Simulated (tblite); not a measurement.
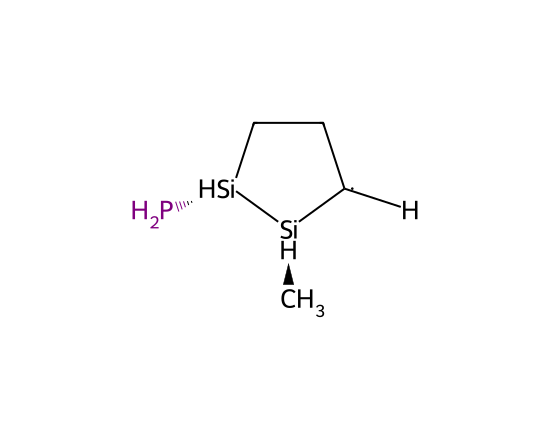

The drawing above gives the connectivity. The species is neutral and a spin doublet. The geometry was computed by an optimisation with GFN2-xTB. A GFN2-xTB frequency run at this geometry shows a minimum.

What does the molecule look like in three dimensions?

The molecule is C₄H₁₂PSi₂. Its SMILES string is `C[Si@@H]1[CH]CC[Si@H]1P`. Independent rings (smallest set): 1 of 5 members. Among its groups: Si–H bond. This geometry has C1 symmetry. It is an open-shell species. Coordination, clear cases only: 3 C tetrahedral; 1 C trigonal planar; 1 P trigonal pyramidal.

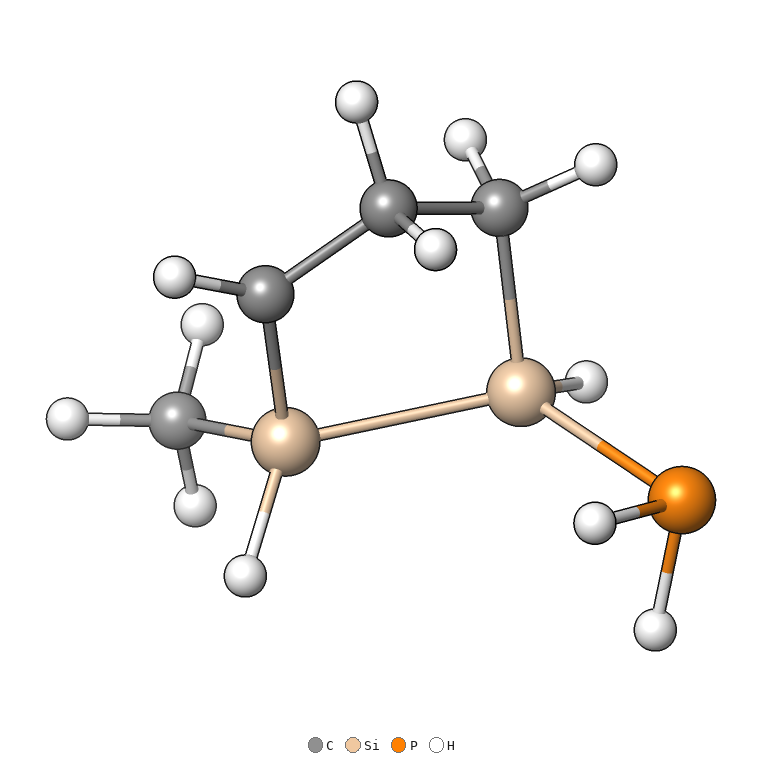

The GFN2-xTB harmonic vibrations run behind this (19 atoms in its input) needed 0.94 s of wall time on one thread of Arm Neoverse V1, with a peak memory of 0.17 GiB. The host was shared with other jobs, which can slow a run.
